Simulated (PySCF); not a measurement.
Run report: C$_{4}$H$_{4}$F (charge +1), NMR shielding calculation

- system: C$_{4}$H$_{4}$F, charge +1
- method: GIAO HF/MINI NMR shielding, non-relativistic, gas phase (PySCF 2.14.0)

The geometry comes from this level: GFN2-xTB. Figures and captions count atoms from 1; the log counts them from 0 in places.

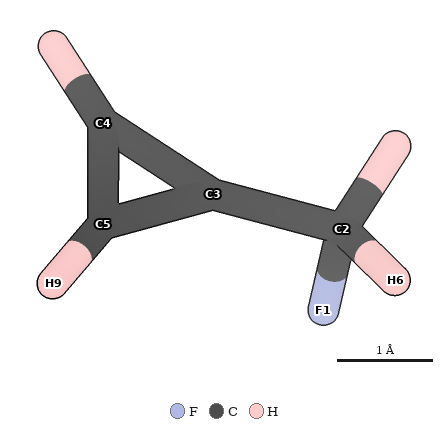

The structure (stick view, seen at a tilt; atoms are numbered from 1 in the order of the input).

### Input file
```
{"job": {"kind": "nmr", "xc": "HF", "basis": "MINI", "pop": false}, "charge": 1, "multiplicity": 1}
F      1.682915    -0.680722    -0.992984
C      1.341986     0.015604     0.133025
C     -0.132179     0.066570     0.095429
C     -1.296710     0.629522    -0.400783
C     -1.355542    -0.547505     0.308979
H      1.715287    -0.542695     1.001846
H      1.793320     1.014232     0.062523
H     -1.798818     1.403672    -0.947603
H     -1.936699    -1.352684     0.714389
```

The first line tells a small driver script what to run in PySCF; the rest is the geometry in Å.

Command:
```bash
OMP_NUM_THREADS=1 python <driver script> task.json out
```

### Output
```
final grid: 77928 points
cycle   1  E = -250.7001915356  dE =  1.951e+00  |g| = 5.226e-01  |ddm| = 4.555e+00
cycle   2  E = -250.8156531223  dE = -1.155e-01  |g| = 1.324e-01  |ddm| = 1.146e+00
cycle   3  E = -250.8223426740  dE = -6.690e-03  |g| = 4.387e-02  |ddm| = 2.689e-01
cycle   4  E = -250.8232443510  dE = -9.017e-04  |g| = 1.332e-02  |ddm| = 1.024e-01
cycle   5  E = -250.8233460297  dE = -1.017e-04  |g| = 2.813e-03  |ddm| = 3.350e-02
cycle   6  E = -250.8233524734  dE = -6.444e-06  |g| = 7.523e-04  |ddm| = 8.495e-03
cycle   7  E = -250.8233530804  dE = -6.070e-07  |g| = 2.337e-04  |ddm| = 2.738e-03
cycle   8  E = -250.8233531444  dE = -6.398e-08  |g| = 7.415e-05  |ddm| = 9.128e-04
cycle   9  E = -250.8233531510  dE = -6.646e-09  |g| = 1.045e-05  |ddm| = 3.612e-04
cycle  10  E = -250.8233531511  dE = -1.078e-10  |g| = 2.642e-06  |ddm| = 3.935e-05
converged SCF energy = -250.8233531511

GIAO shielding tensors (ppm)
atom      isotropic    diamagn.    paramagn.     s11        s22        s33       span
  0 F      522.419     454.519      67.899    420.349    530.943    615.964    195.616
  1 C      178.063     236.902     -58.839    157.023    158.952    218.215     61.193
  2 C       83.184     242.599    -159.416    -42.994     24.761    267.784    310.778
  3 C       73.870     253.931    -180.061    -53.103     16.606    258.106    311.209
  4 C       73.873     253.907    -180.034    -53.106     16.623    258.103    311.208
  5 H       24.358      23.329       1.028     19.731     22.395     30.947     11.216
  6 H       24.357      23.334       1.022     19.730     22.394     30.946     11.216
  7 H       18.112      23.830      -5.718     16.774     18.512     19.051      2.277
  8 H       18.112      23.824      -5.711     16.775     18.511     19.051      2.276
```

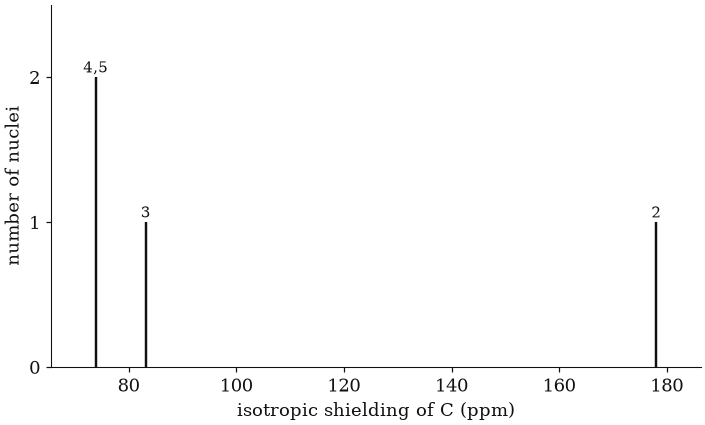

Isotropic shieldings of the carbon nuclei in this fixed geometry, labelled by atom number; shielding grows to the right, so chemical shift grows to the left. The least shielded is C4 (73.9 ppm), the most shielded C2 (178.1 ppm).

### Key numbers

- outcome: converged
- total energy: −250.823353 hartree
- HOMO: −20.39 eV
- LUMO: −5.79 eV
- isotropic shielding, F: 522.4 ppm
- isotropic shielding, C: 73.9 to 178.1 ppm
- isotropic shielding, H: 18.1 to 24.4 ppm
- hardware: 1 CPU thread, shared host
- wall time: 0.67 s
- peak memory: 0.46 GiB

Settings chosen away from the usual ones: HF/MINI.

Hardware: one thread of Intel Xeon at 2.7 GHz. The machine was shared with other jobs.
